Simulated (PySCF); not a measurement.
# FeCl5 (-3): ligand-field states

Wanted: ligand-field states for FeCl5 (-3).

Computed with PySCF 2.14.0 and routines of our own; the level stands in each step. Atoms count from 0.

## Step 1: The starting structure

6 atoms, charge -3, states of the metal's open shell are computed; geometry from: model geometry, bond lengths from ionic radii.

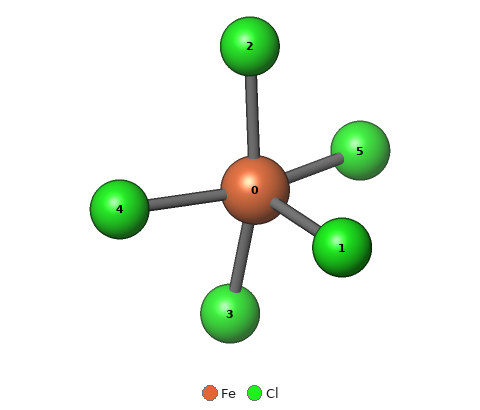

The starting geometry (iron orange, chlorine green); sticks join atoms by distance alone.

## Step 2: Ligand-field states: state-averaged CASSCF in water

What the job is given:

```
{"job": {"kind": "lf", "basis": {"metal": "x2c-TZVPall", "ligand": "x2c-SVPall"}, "nevpt": true, "solvent": "water"}, "charge": -3, "metal": "Fe", "open_shell": "d6"}
Fe     0.000000     0.000000     0.000000
Cl     0.000000     0.000000     2.430000
Cl     2.393083     0.000000    -0.421965
Cl    -2.393083     0.000000    -0.421965
Cl     0.000000     2.393083    -0.421965
Cl    -0.000000    -2.393083    -0.421965
```

Level: state-averaged CASSCF of the metal d shell, SC-NEVPT2 on the averaged canonical orbitals, state-interaction spin-orbit coupling.

Launch:

```
> OMP_NUM_THREADS=1 python lf_run.py task.json out
```

This one command runs all jobs of the session in turn.

Log:

```text
basis functions 138, electrons 114, active (6e, 5o)
stage 1: DIIS on the effective Fock matrix, level shift 0.30
cycle   1  E = -3568.0011437676  dE = -3.568e+03  max|g| = 4.113e+00
cycle   2  E = -3573.2049207235  dE = -5.204e+00  max|g| = 1.957e+00
cycle   3  E = -3574.5406792117  dE = -1.336e+00  max|g| = 1.985e+00
cycle   4  E = -3575.5217661734  dE = -9.811e-01  max|g| = 1.566e-01
cycle   5  E = -3575.5689831561  dE = -4.722e-02  max|g| = 1.259e-01
cycle   6  E = -3575.5864789303  dE = -1.750e-02  max|g| = 8.595e-02
cycle   7  E = -3575.5957939964  dE = -9.315e-03  max|g| = 6.143e-02
cycle   8  E = -3575.5951611761  dE =  6.328e-04  max|g| = 9.471e-02
cycle   9  E = -3575.5851610659  dE =  1.000e-02  max|g| = 1.588e-01
cycle  10  E = -3575.5618637900  dE =  2.330e-02  max|g| = 2.318e-01
cycle  11  E = -3575.5277459518  dE =  3.412e-02  max|g| = 2.891e-01
cycle  12  E = -3575.4400097751  dE =  8.774e-02  max|g| = 3.571e-01
cycle  13  E = -3575.2073954554  dE =  2.326e-01  max|g| = 4.476e-01
cycle  14  E = -3574.7600564957  dE =  4.473e-01  max|g| = 7.026e-01
cycle  15  E = -3574.1277596744  dE =  6.323e-01  max|g| = 9.717e-01
stage 2: quasi-Newton rotations from the point of smallest gradient
cycle  17  E = -3575.6036861610  dE = -7.892e-03  max|g| = 1.497e-02
cycle  18  E = -3575.6040372293  dE = -3.511e-04  max|g| = 1.112e-02
cycle  19  E = -3575.6040967172  dE = -5.949e-05  max|g| = 3.229e-03
cycle  20  E = -3575.6041039192  dE = -7.202e-06  max|g| = 3.280e-04
cycle  21  E = -3575.6041043054  dE = -3.862e-07  max|g| = 8.562e-05
cycle  22  E = -3575.6041043307  dE = -2.537e-08  max|g| = 2.980e-05
cycle  23  E = -3575.6041043317  dE = -9.991e-10  max|g| = 5.535e-06
converged average energy = -3575.6041043317

 mult deg   label        CASSCF/cm-1   NEVPT2/cm-1
   5   2   5E                  0.0           0.0
   5   1   5B2               641.1         552.4
   5   1   5A1              1662.9        2232.8
   5   1   5B1              6354.7        8195.1
   3   2   3E              17752.0       14318.9
   3   1   3A2             19531.0       16872.1
   3   1   3B2             19964.8       17541.4
   3   1   3A2             21014.8       18848.7
   3   2   3E              21237.6       19890.8
   3   2   3E              22428.8       20935.4
   3   1   3A2             24455.3       21592.9
   3   2   3E              24380.2       21675.5
   1   1   1A1             26174.8       21823.9
   3   1   3B2             24358.4       22131.9
   3   1   3A1             23172.1       22548.4
   3   1   3B1             23835.3       22966.2
   1   2   1E              27850.3       24272.4
   3   2   3E              26359.1       24745.7
   3   2   3E              27016.0       24750.0
   3   1   3B1             27306.6       25398.3
   3   1   3B2             27636.1       25596.4
   3   1   3A1             27867.0       25909.3
   3   2   3E              28367.9       27128.4
   1   1   1B1             30275.1       27142.0
   1   1   1B2             30625.6       28265.0
   1   1   1A2             30543.5       28267.1
   3   1   3A2             29108.6       29011.3
   3   1   3A1             30577.0       29258.1
   3   1   3B1             30364.7       29638.7
   1   2   1E              31768.9       30092.1
   1   1   1B2             32405.1       30104.3
   1   1   1A1             32872.5       30224.6
   3   2   3E              31429.3       30476.6
   3   1   3B2             34647.9       30756.0
   3   1   3A2             31798.2       31038.9
   1   2   1E              33551.7       31509.4
   1   1   1B1             34013.8       32745.8
   3   2   3E              36281.1       33220.6
   1   1   1A2             35442.4       33565.4
   1   1   1A1             36142.3       34442.6
   1   1   1B2             39785.5       34701.1
   3   1   3A1             38074.5       35499.8
   3   1   3B1             38510.0       36038.6
   1   1   1A1             37135.1       36472.3
   1   1   1B2             38718.4       36516.5
   1   2   1E              38286.5       36942.8
   1   2   1E              37510.3       36999.7
   1   2   1E              42819.1       37067.1
   1   1   1B1             37926.8       37507.1
   1   1   1A1             42217.7       39836.8
   1   1   1B1             46018.6       41284.7
   1   1   1A1             46281.5       41400.4
   1   2   1E              48736.3       43209.6
   1   1   1B1             50080.7       44898.5
   1   1   1B2             50885.3       45903.0
   1   2   1E              51450.1       46525.5
   1   1   1A2             52121.4       47335.5
   3   2   3E              56926.7       49347.4
   3   2   3E              58325.9       51126.2
   3   1   3B1             58667.5       51691.9

spin-orbit levels / cm-1
      0.00  x2  5E 0.95 5B2 0.05
     27.75  x1  5E 0.90 5B2 0.09
     98.53  x1  5E 0.99
    149.19  x2  5E 0.94 5B2 0.04
    216.31  x1  5E 0.92 5B2 0.05 5A1 0.03
    301.10  x1  5E 0.93 5B2 0.07
    415.08  x2  5E 0.99
    788.76  x1  5B2 0.94 5E 0.05
    795.02  x1  5B2 0.92 5E 0.07
    851.81  x2  5B2 0.91 5E 0.09
    869.89  x1  5B2 0.91 5E 0.09
   2494.95  x1  5A1 0.99
   2495.28  x1  5A1 0.99
   2527.03  x2  5A1 0.97
   2537.32  x1  5A1 0.96 5E 0.03
   8435.19  x1  5B1 1.00
   8437.06  x2  5B1 1.00
   8442.60  x1  5B1 1.00
   8442.64  x1  5B1 1.00
  14324.14  x1  3E 0.99
  14356.80  x1  3E 1.00
  14530.09  x2  3E 0.98
  14641.12  x1  3E 0.97
  14774.17  x1  3E 1.00
  17124.66  x2  3A2 0.98
  17162.86  x1  3A2 0.98
  17754.88  x2  3B2 0.99
  17774.03  x1  3B2 0.99
  18956.09  x1  3A2 0.96
  19067.50  x2  3A2 0.98
```

It took 13 s on 1 thread of Arm Neoverse V2, shared host; peak memory 0.34 GiB.

In short:

| quantity | value |
| --- | --- |
| spin-orbit constant ζ | 397 cm⁻¹ |

Powder susceptibility:

```
T (K)  χT (cm³ K/mol)  μ(eff)
    2           2.834    4.76
    5           3.007    4.90
   10           3.262    5.11
   20           3.552    5.33
   30           3.710    5.45
   50           3.913    5.59
   75           4.056    5.70
  100           4.128    5.75
  150           4.175    5.78
  200           4.171    5.78
  250           4.152    5.76
  300           4.126    5.74
```

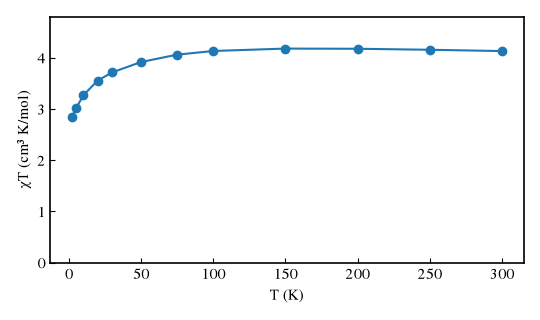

χT against temperature.

The fields below are evaluated on a grid from the run's orbitals.

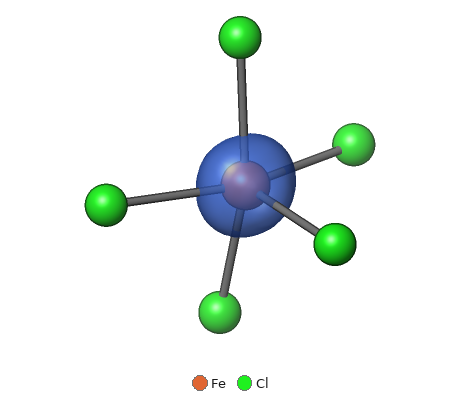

Spin density at ±0.3 e/Å³ (alpha excess blue, beta excess red).

In these pictures sticks join atoms by distance alone, so bonds to metals can be missing or extra.

## Step 3: Ligand-field states: state-averaged CASSCF (apical angle at 90°) in water

What the job is given:

```
{"job": {"kind": "lf", "basis": {"metal": "x2c-TZVPall", "ligand": "x2c-SVPall"}, "nevpt": true, "solvent": "water", "reuse": true}, "charge": -3, "metal": "Fe", "open_shell": "d6"}
Fe     0.000000     0.000000     0.000000
Cl     0.000000     0.000000     2.430000
Cl     2.430000     0.000000     0.000000
Cl    -2.430000     0.000000     0.000000
Cl     0.000000     2.430000     0.000000
Cl    -0.000000    -2.430000     0.000000
```

With the program's defaults for keys left out, this is: state-averaged CASSCF of the metal d shell, SC-NEVPT2 on the averaged canonical orbitals, state-interaction spin-orbit coupling.

Log:

```text
basis functions 138, electrons 114, active (6e, 5o)
start from the orbitals of the previous structure
stage 1: DIIS on the effective Fock matrix, level shift 0.30
cycle   1  E = -3573.8839460547  dE = -3.574e+03  max|g| = 1.510e+00
cycle   2  E = -3575.3607732296  dE = -1.477e+00  max|g| = 4.064e-01
cycle   3  E = -3575.5140835921  dE = -1.533e-01  max|g| = 1.724e-01
cycle   4  E = -3575.4729539742  dE =  4.113e-02  max|g| = 2.395e-01
cycle   5  E = -3575.4821415831  dE = -9.188e-03  max|g| = 2.291e-01
cycle   6  E = -3575.5112090802  dE = -2.907e-02  max|g| = 1.809e-01
cycle   7  E = -3575.5297924750  dE = -1.858e-02  max|g| = 1.483e-01
cycle   8  E = -3575.5492216499  dE = -1.943e-02  max|g| = 1.218e-01
cycle   9  E = -3575.5546212908  dE = -5.400e-03  max|g| = 1.116e-01
cycle  10  E = -3575.5623307008  dE = -7.709e-03  max|g| = 9.200e-02
cycle  11  E = -3575.5491194784  dE =  1.321e-02  max|g| = 1.162e-01
cycle  12  E = -3575.4972908930  dE =  5.183e-02  max|g| = 2.027e-01
cycle  13  E = -3575.1961431804  dE =  3.011e-01  max|g| = 4.861e-01
cycle  14  E = -3574.4102352457  dE =  7.859e-01  max|g| = 8.461e-01
cycle  15  E = -3573.6436822089  dE =  7.666e-01  max|g| = 1.040e+00
stage 2: quasi-Newton rotations from the point of smallest gradient
cycle  17  E = -3575.5805529360  dE = -1.822e-02  max|g| = 3.223e-02
cycle  18  E = -3575.5811627307  dE = -6.098e-04  max|g| = 3.539e-02
cycle  19  E = -3575.5816714880  dE = -5.088e-04  max|g| = 2.085e-03
cycle  20  E = -3575.5816778020  dE = -6.314e-06  max|g| = 5.161e-04
cycle  21  E = -3575.5816785217  dE = -7.197e-07  max|g| = 1.430e-04
cycle  22  E = -3575.5816785662  dE = -4.443e-08  max|g| = 3.751e-05
cycle  23  E = -3575.5816785696  dE = -3.405e-09  max|g| = 1.114e-05
cycle  24  E = -3575.5816785698  dE = -1.760e-10  max|g| = 2.157e-06
converged average energy = -3575.5816785698

 mult deg   label        CASSCF/cm-1   NEVPT2/cm-1
   5   2   5E                  0.0           0.0
   5   1   5B2              1231.3        1292.3
   5   1   5A1              2018.1        2752.5
   5   1   5B1              7175.9        9238.5
   3   2   3E              17543.3       14019.5
   3   1   3B2             19778.7       17028.3
   3   1   3A2             19720.3       17174.6
   3   1   3A2             20645.5       18177.2
   3   2   3E              21279.0       19893.7
   1   1   1A1             25520.3       20873.4
   3   2   3E              22413.9       20880.3
   3   2   3E              24575.5       21858.7
   3   1   3A2             24981.2       22362.1
   3   1   3B2             24618.0       22681.1
   3   1   3A1             23614.1       23171.9
   3   1   3B1             24057.7       23202.2
   1   2   1E              27649.1       23983.9
   3   2   3E              27133.5       24947.2
   3   2   3E              26809.8       25510.7
   3   1   3B1             27460.8       25539.6
   3   1   3B2             28168.1       26258.9
   3   1   3A1             28346.8       26554.8
   3   2   3E              28614.1       27282.2
   1   1   1B1             30498.1       27464.5
   1   1   1A2             30071.2       27589.6
   1   1   1B2             30921.1       28667.5
   3   1   3A1             31140.7       29965.2
   1   1   1B2             32536.0       30001.2
   3   1   3A2             29835.5       30013.2
   1   2   1E              31749.1       30064.0
   3   1   3B1             31011.4       30550.8
   1   1   1A1             33272.0       30727.3
   3   1   3B2             34972.6       31243.1
   3   2   3E              32315.1       31600.5
   3   1   3A2             32492.1       31934.1
   1   2   1E              33971.7       31993.8
   1   1   1B1             34402.4       33302.2
   3   2   3E              36594.5       33729.3
   1   1   1A2             35968.8       34293.3
   1   1   1A1             36169.7       34588.9
   1   1   1B2             38861.6       35367.7
   3   1   3A1             38796.0       36465.0
   1   1   1A1             37594.9       36807.7
   1   1   1B2             40190.1       36820.5
   3   1   3B1             39100.3       36885.1
   1   2   1E              37813.3       37252.1
   1   2   1E              43034.7       37478.8
   1   2   1E              38916.1       37645.2
   1   1   1B1             38495.0       38074.3
   1   1   1A1             42738.3       40670.4
   1   1   1B1             46082.8       41497.6
   1   1   1A1             47159.5       42500.2
   1   2   1E              48904.6       43582.6
   1   1   1B1             50662.2       45721.1
   1   1   1B2             51295.9       46473.8
   1   2   1E              51901.9       47155.5
   1   1   1A2             52763.2       48162.2
   3   2   3E              56981.8       49533.7
   3   2   3E              58301.7       51212.6
   3   1   3B1             59027.2       52169.4

spin-orbit levels / cm-1
      0.00  x2  5E 0.99
     51.04  x1  5E 0.96
     85.01  x1  5E 0.99
    154.03  x2  5E 0.97
    227.78  x1  5E 0.97
    304.03  x1  5E 0.99
    400.22  x2  5E 0.99
   1493.53  x1  5B2 0.99
   1494.68  x1  5B2 0.98
   1539.11  x2  5B2 0.97
   1553.53  x1  5B2 0.97
   2991.43  x1  5A1 0.99
   2991.65  x1  5A1 0.99
   3016.22  x2  5A1 0.98
   3024.26  x1  5A1 0.98
   9458.36  x1  5B1 1.00
   9460.07  x2  5B1 1.00
   9465.14  x1  5B1 1.00
   9465.18  x1  5B1 1.00
  14001.88  x1  3E 0.99
  14036.51  x1  3E 1.00
  14216.03  x2  3E 0.99
  14331.96  x1  3E 0.97
  14461.30  x1  3E 1.00
  17226.52  x2  3B2 0.99
  17246.75  x1  3B2 0.99
  17405.22  x2  3A2 0.99
  17433.32  x1  3A2 0.98
  18274.46  x1  3A2 0.96
  18384.85  x2  3A2 0.99
```

Run time: 9.6 s. Hardware: 1 thread of Arm Neoverse V2, shared host; peak memory 0.36 GiB.

From this job:

```csv
quantity,value
spin-orbit constant ζ,397 cm⁻¹
```

Powder susceptibility:

| T (K) | χT (cm³ K/mol) | μ(eff) |
| --- | --- | --- |
| 2 | 3.081 | 4.96 |
| 20 | 3.550 | 5.33 |
| 100 | 4.023 | 5.67 |
| 300 | 3.945 | 5.62 |

## Step 4: Ligand-field states: state-averaged CASSCF (apical angle at 95°) in water

What the job is given:

```
{"job": {"kind": "lf", "basis": {"metal": "x2c-TZVPall", "ligand": "x2c-SVPall"}, "nevpt": true, "solvent": "water", "reuse": true}, "charge": -3, "metal": "Fe", "open_shell": "d6"}
Fe     0.000000     0.000000     0.000000
Cl     0.000000     0.000000     2.430000
Cl     2.420753     0.000000    -0.211788
Cl    -2.420753     0.000000    -0.211788
Cl     0.000000     2.420753    -0.211788
Cl    -0.000000    -2.420753    -0.211788
```

With the program's defaults for keys left out, this is: state-averaged CASSCF of the metal d shell, SC-NEVPT2 on the averaged canonical orbitals, state-interaction spin-orbit coupling.

Log:

```text
basis functions 138, electrons 114, active (6e, 5o)
start from the orbitals of the previous structure
stage 1: DIIS on the effective Fock matrix, level shift 0.30
cycle   1  E = -3575.0786532507  dE = -3.575e+03  max|g| = 9.499e-01
cycle   2  E = -3575.5345885522  dE = -4.559e-01  max|g| = 2.404e-01
cycle   3  E = -3575.5824244290  dE = -4.784e-02  max|g| = 1.129e-01
cycle   4  E = -3575.5484888670  dE =  3.394e-02  max|g| = 1.481e-01
cycle   5  E = -3575.4820542992  dE =  6.643e-02  max|g| = 2.385e-01
cycle   6  E = -3575.3150576819  dE =  1.670e-01  max|g| = 3.844e-01
cycle   7  E = -3575.2254687851  dE =  8.959e-02  max|g| = 4.202e-01
cycle   8  E = -3575.0779055831  dE =  1.476e-01  max|g| = 5.097e-01
cycle   9  E = -3574.8567603310  dE =  2.211e-01  max|g| = 5.670e-01
cycle  10  E = -3574.5415027769  dE =  3.153e-01  max|g| = 6.909e-01
cycle  11  E = -3574.2589190368  dE =  2.826e-01  max|g| = 9.077e-01
cycle  12  E = -3573.9999295124  dE =  2.590e-01  max|g| = 1.022e+00
cycle  13  E = -3574.2167027520  dE = -2.168e-01  max|g| = 9.082e-01
cycle  14  E = -3574.0500518741  dE =  1.667e-01  max|g| = 8.743e-01
cycle  15  E = -3573.8910652736  dE =  1.590e-01  max|g| = 1.006e+00
stage 2: quasi-Newton rotations from the point of smallest gradient
cycle  17  E = -3575.5966425370  dE = -1.422e-02  max|g| = 2.589e-02
cycle  18  E = -3575.5974334054  dE = -7.909e-04  max|g| = 4.055e-03
cycle  19  E = -3575.5974550512  dE = -2.165e-05  max|g| = 4.098e-03
cycle  20  E = -3575.5974618472  dE = -6.796e-06  max|g| = 3.414e-04
cycle  21  E = -3575.5974620165  dE = -1.694e-07  max|g| = 7.891e-05
cycle  22  E = -3575.5974620259  dE = -9.350e-09  max|g| = 2.252e-05
cycle  23  E = -3575.5974620266  dE = -7.390e-10  max|g| = 2.628e-06
converged average energy = -3575.5974620266

 mult deg   label        CASSCF/cm-1   NEVPT2/cm-1
   5   2   5E                  0.0           0.0
   5   1   5B2              1000.2         996.9
   5   1   5A1              1861.9        2511.8
   5   1   5B1              6879.4        8846.7
   3   2   3E              17614.9       14125.7
   3   1   3A2             19630.5       17009.1
   3   1   3B2             19858.4       17238.2
   3   1   3A2             20814.5       18493.0
   3   2   3E              21275.4       19908.6
   3   2   3E              22428.3       20908.4
   1   1   1A1             25788.7       21280.8
   3   3   3F              24513.1       22015.7
   3   1   3A2             24773.6       22053.0
   3   1   3A1             23437.0       22906.8
   3   1   3B1             23981.7       23118.7
   1   2   1E              27723.4       24094.3
   3   2   3E              27108.3       24862.7
   3   2   3E              26630.0       25214.0
   3   1   3B1             27406.7       25469.0
   3   1   3B2             27959.2       25986.1
   3   1   3A1             28157.6       26287.5
   3   2   3E              28534.7       27237.8
   1   1   1B1             30388.9       27299.6
   1   1   1A2             30288.4       27906.3
   1   1   1B2             30797.0       28484.9
   3   1   3A2             29573.5       29635.1
   3   1   3A1             30922.6       29669.9
   1   1   1B2             32486.6       30045.5
   1   2   1E              31771.4       30090.1
   3   1   3B1             30776.0       30208.9
   1   1   1A1             33113.2       30514.9
   3   1   3B2             34848.5       31046.8
   3   2   3E              31971.2       31145.4
   3   1   3A2             32229.0       31572.7
   1   2   1E              33806.1       31792.0
   1   1   1B1             34249.4       33066.2
   3   2   3E              36491.6       33550.1
   1   1   1A2             35773.5       34007.4
   1   1   1A1             36204.9       34577.6
   1   1   1B2             38835.0       35719.6
   1   1   1B2             40004.0       36056.0
   3   1   3A1             38527.7       36096.0
   3   1   3B1             38889.9       36565.7
   1   1   1A1             37422.0       36674.0
   1   2   1E              37735.0       37190.9
   1   2   1E              42967.7       37325.9
   1   2   1E              38679.3       37377.8
   1   1   1B1             38299.7       37876.6
   1   1   1A1             42543.1       40336.8
   1   1   1B1             46074.5       41412.0
   1   1   1A1             46837.7       42084.6
   1   2   1E              48823.4       43398.8
   1   1   1B1             50444.7       45403.4
   1   1   1B2             51143.2       46244.5
   1   2   1E              51751.9       46926.5
   1   1   1A2             52541.0       47859.6
   3   2   3E              56972.2       49473.6
   3   2   3E              58316.5       51168.4
   3   1   3B1             58896.6       51987.6
   3   1   3A2             60228.7       53185.9

spin-orbit levels / cm-1
      0.00  x2  5E 0.98
     43.98  x1  5E 0.95 5B2 0.04
     87.59  x1  5E 0.99
    151.16  x2  5E 0.97
    223.12  x1  5E 0.96
    304.12  x1  5E 0.98
    403.46  x2  5E 0.99
   1206.78  x1  5B2 0.98
   1208.74  x1  5B2 0.98
   1257.18  x2  5B2 0.96 5E 0.04
   1272.80  x1  5B2 0.96 5E 0.04
   2757.30  x1  5A1 0.99
   2757.57  x1  5A1 0.99
   2785.02  x2  5A1 0.98
   2793.98  x1  5A1 0.97
   9071.77  x1  5B1 1.00
   9073.55  x2  5B1 1.00
   9078.82  x1  5B1 1.00
   9078.85  x1  5B1 1.00
  14114.36  x1  3E 0.99
  14148.48  x1  3E 1.00
  14325.05  x2  3E 0.98
  14439.60  x1  3E 0.97
  14570.34  x1  3E 1.00
  17245.78  x2  3A2 0.98
  17280.88  x1  3A2 0.98
  17440.22  x2  3B2 0.99
  17459.86  x1  3B2 0.99
  18589.70  x1  3A2 0.96
  18703.17  x2  3A2 0.99
```

It took 9.6 s on 1 thread of Arm Neoverse V2, shared host; peak memory 0.35 GiB.

In short:

```csv
quantity,value
spin-orbit constant ζ,397 cm⁻¹
```

Powder susceptibility:

| T (K) | χT (cm³ K/mol) | μ(eff) |
| --- | --- | --- |
| 2 | 3.030 | 4.92 |
| 20 | 3.557 | 5.33 |
| 100 | 4.057 | 5.70 |
| 300 | 4.006 | 5.66 |

(Part 1 of 2 ends here.)
